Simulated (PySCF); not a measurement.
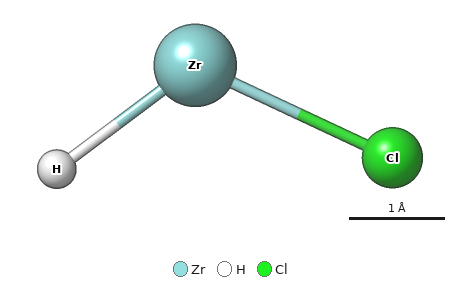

*The structure as given in the input (ball-and-stick view, seen on its broad side). Sticks mark near contacts.*

Bond lengths as drawn: Cl–Zr 2.29 Å and H–Zr 1.82 Å.

Run report: ZrHCl, frequency calculation

- system: ZrHCl
- method: RKS-based PBE0, Zr def2-TZVP with ECP28, H def2-TZVP, Cl def2-TZVP; non-relativistic Hamiltonian with a scalar-relativistic core potential; density fitting (PySCF 2.14.0)

### The input
```python
from pyscf import gto, scf, dft
mol = gto.M(atom='''
Zr     0.236242     0.141494    -0.566729
H     -0.709355    -0.424858    -2.017481
Cl    -0.586933    -0.351535     1.515203''',
    basis={'Zr': 'def2-TZVP', 'H': 'def2-TZVP', 'Cl': 'def2-TZVP'},
    ecp={'Zr': 'def2-TZVP'},
    charge=0, spin=0)
mf = dft.RKS(mol, xc='PBE0')
mf.grids.atom_grid = (75, 302)
aux = {'Zr': 'def2-universal-JKFIT', 'H': 'def2-universal-JKFIT', 'Cl': 'def2-universal-JKFIT'}
mf = mf.density_fit(auxbasis=aux)
mf.conv_tol = 1e-09
mf.diis_space = 10
mf.max_cycle = 60
mf.verbose = 4
mf.kernel()
```

The script is an equivalent of the set-up of the self-consistent field. The run itself was carried out by a driver, which started from the orbitals of the step before it where there was one and computed the further properties.

Launch command:
```bash
OMP_NUM_THREADS=2 python axn.py task.json out
```

### Output
```
init E= -507.652467220143
  HOMO = -0.187022434234905  LUMO = -0.107116893168408  gap/eV = 2.17434
cycle= 1 E= -507.652467220155  delta_E= -1.18e-11  |g|= 3.39e-06  |ddm|= 1.39e-05
  HOMO = -0.187023127574633  LUMO = -0.1071177059762  gap/eV = 2.17434
Extra cycle  E= -507.652467220157  delta_E= -2.16e-12  |g|= 5.12e-06  |ddm|= 1.35e-05
converged SCF energy = -507.652467220157
```

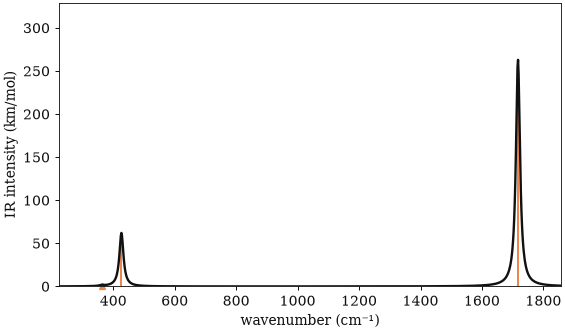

*Harmonic infrared spectrum, unscaled: sticks (degenerate modes added up, dark ones marked on the axis) with a Lorentzian envelope of 16 cm⁻¹ full width, scaled to the tallest stick.*

3 modes from 363 to 1717 cm⁻¹, none imaginary. The strongest line is at 1717 cm⁻¹ (263 km/mol). All modes, in cm⁻¹ (km/mol): 363 (1.1), 426 (62), 1717 (263).

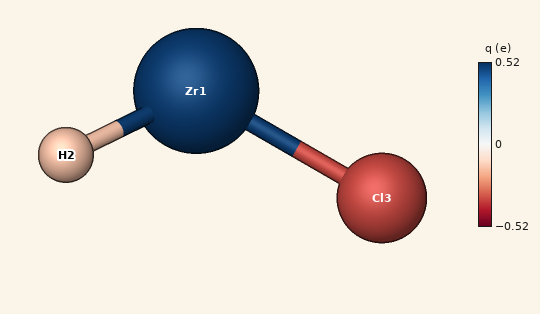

*Mulliken charges, as the colour of each atom (ball-and-stick view, seen at an oblique angle; atoms are numbered from 1 in the order of the input).*

By element: Zr +0.49, H −0.15 and Cl −0.35 e.

### Summary

| quantity | value |
| --- | --- |
| outcome | converged |
| total energy | −507.652467 hartree |
| HOMO | −5.09 eV |
| LUMO | −2.91 eV |
| zero-point energy | 0.005711 hartree |
| dipole moment | 1.96 D |
| wavenumbers, lowest and highest | 363 and 1717 cm⁻¹ |
| hardware | 2 threads of Arm Neoverse N1, 24 GiB of memory available, shared host |
| wall time | 32 s (CPU time 58 s) |
| peak memory | 0.86 GiB |
